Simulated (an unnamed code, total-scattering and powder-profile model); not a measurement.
# The PDF of NaScBr₃

Space group Pm-3m (no. 221), a = 5.3865 Å.

| site | atom | x | y | z |
| --- | --- | --- | --- | --- |
| 3c | Br | 1/2 | 1/2 | 0 |
| 1b | Sc | 1/2 | 1/2 | 1/2 |
| 1a | Na | 0 | 0 | 0 |

A made-up structure: cell and coordinates come from a PBE relaxation of a made-up starting structure.

Simulated PDF in the usual small-box form: Gaussian pair peaks weighted by bi bj/⟨b⟩² (atomic numbers for X-rays), the baseline −4πρ₀r, resolution damping and a Fourier cut at Qmax. Settings: X-ray weights (bi = Z), Uiso Br 0.0057, Sc 0.0084, Na 0.0081 Å², Qmax 27 Å⁻¹, Qdamp 0.04 Å⁻¹, Qbroad 0.01 Å⁻¹, δ₂ 2 Å², r up to 20.0 Å.

Predict G(r) up to 20 Å.

| maximum (Å) | G (Å⁻²) | heaviest pairs near it |
| --- | --- | --- |
| 2.69 | 2.3 | Br–Sc 2.693 Å, 2 per Br on average |
| 3.81 | 8.9 | Br–Br 3.809 Å, 8 per Br on average; Br–Na 3.809 Å, 4 per Br on average |

Weights bi bj/⟨b⟩² an atom pair: Br–Br 1.63, Br–Sc 0.98, Br–Na 0.51, Sc–Sc 0.59, Sc–Na 0.31, Na–Na 0.16.

Maxima of clear prominence from the shortest distance on, r in Å (G in Å⁻²): 2.69 (2.3), 3.81 (8.9), 5.39 (2.5), 6.02 (2.9), 6.60 (8.7), 7.62 (3.3), 8.08 (1.6), 8.52 (5.2), 9.33 (-0.2), 10.08 (10.1), 11.11 (1.3), 11.42 (4.9), 12.05 (3.2), 12.62 (1.0), 13.20 (2.1), 13.73 (9.6), 14.73 (4.3), 15.69 (3.3), 16.16 (1.3), 16.60 (5.7), 17.39 (3.0), 18.23 (1.9), 19.03 (5.5), 19.77 (6.4).

```csv
r (Å),G (Å⁻²)
1.00,-0.39
1.20,-0.47
1.60,-0.65
1.80,-0.74
2.20,-0.89
2.40,-0.89
2.60,1.24
3.00,-1.14
3.20,-1.28
3.40,-1.39
3.80,8.89
4.00,0.14
4.40,-1.66
4.60,-1.21
4.80,-1.51
5.20,-1.08
5.40,2.46
5.60,-1.61
6.00,2.78
6.20,-0.81
6.60,8.66
6.80,-0.81
7.00,-2.72
7.40,-2.05
7.60,3.27
7.80,-1.23
8.20,-0.21
8.40,1.66
8.80,-2.46
9.00,-2.51
9.20,-1.75
9.60,-1.49
9.80,-0.82
10.00,7.22
10.40,-3.61
10.60,-3.27
11.00,-0.29
11.20,0.65
11.40,4.74
11.80,-2.98
12.00,2.60
12.20,0.52
12.60,0.97
12.80,-2.90
13.20,2.08
13.40,-1.23
13.60,3.42
14.00,-3.31
14.20,-4.41
14.40,-1.07
14.80,2.95
15.00,-4.12
15.40,-1.26
15.60,1.79
15.80,0.83
16.20,1.07
16.40,-1.24
16.60,5.67
17.00,-0.39
17.20,1.78
17.60,-2.03
17.80,-1.33
18.00,0.21
18.40,-2.49
18.60,-4.15
18.80,-1.65
19.20,-0.73
19.40,-0.94
19.80,6.09
20.00,-1.27
```

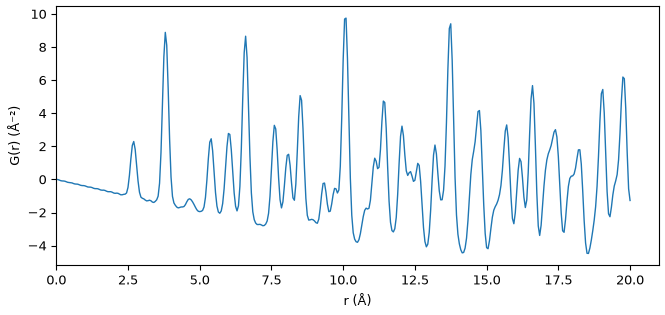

Cost of the run (unnamed code, cell relaxation, PBE, NaScBr3, 5 atoms, k-mesh 5×5×5, cutoff 420 eV): 2.6 s of wall time on 4 threads of Arm Neoverse V2, shared host.

[Logs are printed without paths, hosts, clocks, repeated set-up lines and the standing remarks that a program may print on its own settings, such as how far it seeks lower states.]

[A formula made up here can match a known compound.]
